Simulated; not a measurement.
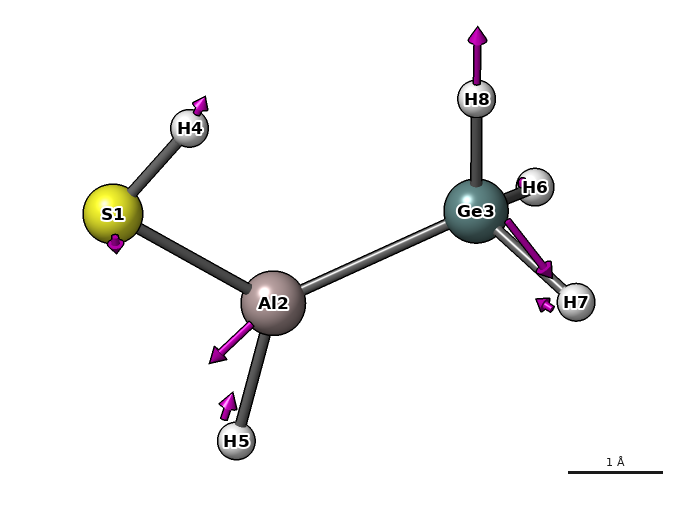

Arrows show the forces on the atoms, 0.3 Å of arrow for 1 eV/Å; forces under a tenth of the largest aren't drawn. Level of theory: RHF-CCSD(T) (core and filled d shells frozen)/def2-TZVPP.

Q: On which atom is the force largest, and how large is it?

A: On Ge3: 2.92 eV/Å.

Q: Along which bond is the force strongest?

A: Ge3–H8, now 1.435 Å: the forces push its atoms apart, so a first step downhill lengthens it.

List the force components in the frame of the picture (x right, y up, z towards the viewer), in eV/Å.

```tsv
atom	Fx	Fy	Fz
S1	0.06	−0.67	−0.49
Al2	−1.55	−1.46	−0.24
Ge3	1.64	−2.10	−1.18
H4	0.33	0.67	0.34
H5	0.33	1.01	0.35
H6	−0.22	0.08	0.29
H7	−0.62	0.39	−0.28
H8	0.03	2.08	1.20
```

Run time: the run behind this (8 atoms in its input) needed 2.3 min of wall time on 2 threads (processor not recorded). The program was a development build.
